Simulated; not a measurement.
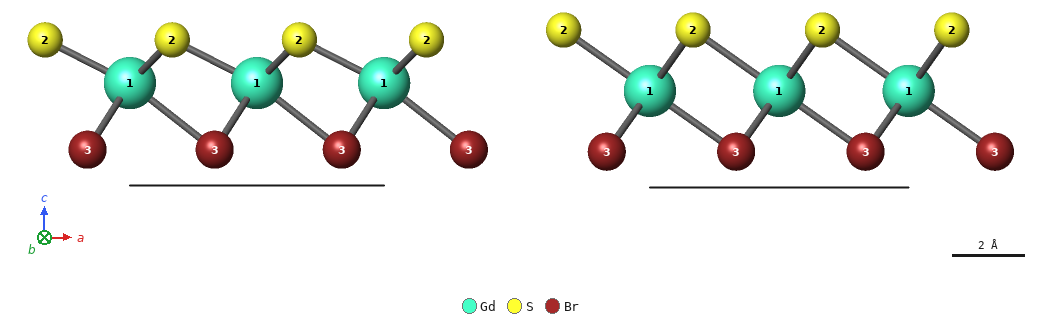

Two geometries of a slab of composition GdSBr (coarse preliminary run), drawn at one scale. One is the start of a relaxation, the other its converged end. The picture is a ball-and-stick view of the 2 × 2 repeat of the cell, outlined in the plane, without the vacuum, seen along the b axis.

All numbers below come from DFT PBE+U+D3(BJ), scalar-relativistic, plane waves, PAW. (plane-wave cutoff 420 eV; k-point mesh 6 × 6 × 1; occupations gaussian; smearing width 0.1 eV; U Gd 6.0 eV; collinear spin; cell and atoms relaxed; force threshold 0.05 eV/Å; at most 80 steps)

Which of the two is the end point?

Answer. The left one is the relaxed one. The largest move relative to the cell and the layer's centre is that of S2, 0.27 Å along the normal (−c). Largest moves by element: S 0.27 Å, Gd 0.22 Å, Br 0.06 Å. In the plane the drawn cell goes a 8.344 → 8.198 Å (−1.8 %), b 8.344 → 8.198 Å (−1.8 %). Near-neighbour distances that change, for instance: Gd1–S2 2.948 → 2.656 Å, Gd1–Br3 2.948 → 3.010 Å. Bond angles that change, for instance: S2–Gd1–Br3 180.0° → 168.9°, Gd1–S2–Gd1 90.1° → 101.0°, S2–Gd1–S2 90.1° → 101.0°. After 5 accepted moves (6 points after the start) the energy has fallen by 0.882 eV per cell of the calculation. Largest force component: 3.4 eV/Å at the start, 0.0027 eV/Å at the end. At 1 point the geometry stayed and the basis and grid were re-selected for the new cell (energy shift of 0.3 meV per cell of the calculation at most each time).

Timing: the PBE+U+D3(BJ) cell relaxation behind this (3 atoms in its input) took 38 s on 4 threads of Arm Neoverse V1, with a peak memory of 0.94 GiB. The command was `dft run input.yaml --threads 4 --pin off --max-ram 10240MiB --backend cpu --events-out ev --progress --plain --runs-dir out`. The host was shared, so the time is rough. The program was a development build.
